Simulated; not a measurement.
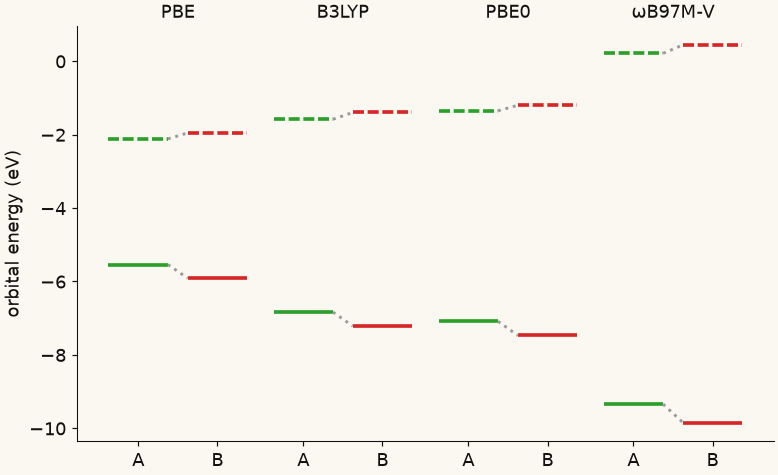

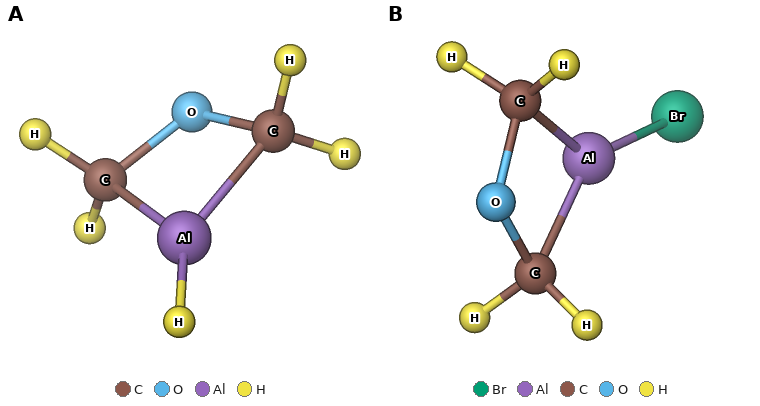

One change: A, C₂H₅AlO (SMILES [CH2]1O[CH2][AlH]1), becomes B, C₂H₄AlBrO (SMILES [Br][Al]1[CH2]O[CH2]1). H on Al is replaced by Br. HOMO (solid) and LUMO (dashed) computed in def2-TZVPP at PBE0-D4/def2-TZVP geometries, both minima by their frequencies, gas phase. Empty levels above zero depend strongly on the basis.

Question: What does the change do to HOMO and LUMO?

Answer: PBE: the HOMO falls by 0.37 eV, the LUMO rises by 0.16 eV, and the separation goes from 3.42 to 3.96 eV. B3LYP: the HOMO falls by 0.38 eV, the LUMO rises by 0.19 eV, and the separation goes from 5.25 to 5.82 eV. PBE0: the HOMO falls by 0.39 eV, the LUMO rises by 0.15 eV, and the separation goes from 5.74 to 6.27 eV. ωB97M-V: the HOMO falls by 0.50 eV, the LUMO rises by 0.23 eV, and the separation goes from 9.56 to 10.29 eV.

Question: Do the functionals agree on the effect?

Answer: They agree on the direction for both levels; the HOMO shift lies between −0.50 and −0.37 eV and the LUMO shift between 0.15 and 0.23 eV, while the separations themselves differ by up to 6.3 eV between functionals.
